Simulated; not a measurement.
Ligand exchange: C3H5N + In(CH3)F2 → C2H2FN + In(CH3)2F

Species: C3H5N `CCC#N`, singlet; In(CH3)F2, singlet; C2H2FN `N#CCF`, singlet; In(CH3)2F, singlet. The partners trade CH3 for F: C–CH3 and In–F bonds give way to C–F and In–CH3.

Shapes, held fixed at every level: PBE0-D4/def2-TZVP. Programs: an electronic-structure code. Electronic energies: no zero-point or thermal term.

```
             level                    kind  ΔE (kJ/mol)  less CCSD(T)/def2-TZVPP core time (sum over the molecules)
       HF/def2-SVP            Hartree–Fock       +150.7                     +9.2                                  –
  SPW92/def2-TZVPP                     LDA       +134.1                     -7.4                               11 s
PBE0-D4/def2-TZVPP           global hybrid       +143.3                     +1.8                               23 s
wB97M-V/def2-TZVPP  range-separated hybrid       +144.3                     +2.8                               89 s
wB97X-V/def2-TZVPP  range-separated hybrid       +147.9                     +6.4                               63 s
 B2PLYP/def2-TZVPP           double hybrid       +147.1                     +5.6                               41 s
   CCSD/def2-TZVPP   coupled cluster or CI       +142.1                     +0.6                                  –
CCSD(T)/def2-TZVPP   coupled cluster or CI       +141.5                      0.0                             15 min
```

The highest level, CCSD(T)/def2-TZVPP, gives ΔE = +141.5 kJ/mol; the levels span +134.1 to +150.7. The column of differences is taken from that level and isn't an error. No measured value is set beside it here. For atoms past krypton def2 sets carry core potentials with scalar relativity. Outer-core shells of In are correlated, in sets that cover them unevenly. Core time is wall time times threads, on shared x86 and Arm servers, and rough.

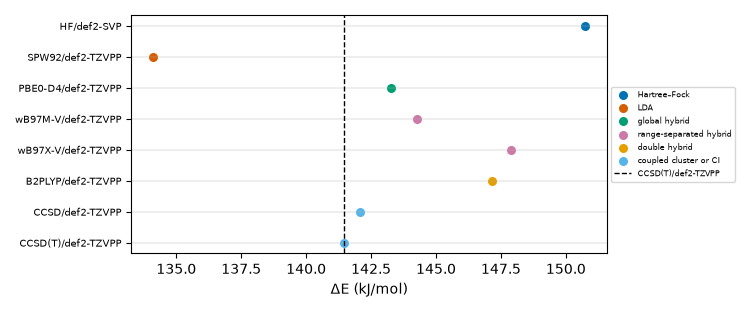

The values of the table, level by level.

Run times: 31 timed runs behind this (inputs of 6 to 10 atoms) needed 0.6 s to 2.2 min of wall time each (median 3.5 s), on 2 to 4 threads of Arm Neoverse V1 or Arm Neoverse V2 (where recorded). Among them: PBE0-D4/def2-TZVPP single point (4 runs), 1.1 to 2.2 s each; wB97X-V/def2-TZVPP single point (4 runs), 2.9 to 6 s each; wB97M-V/def2-TZVPP single point (4 runs), 3.5 to 8.5 s each; PBE0-D4/def2-TZVP vibrational analysis (3 runs), 23 s to 1.7 min each. The times give a sense of scale, and aren't a controlled comparison. Some hosts were shared, so the times are rough. The program was a development build.
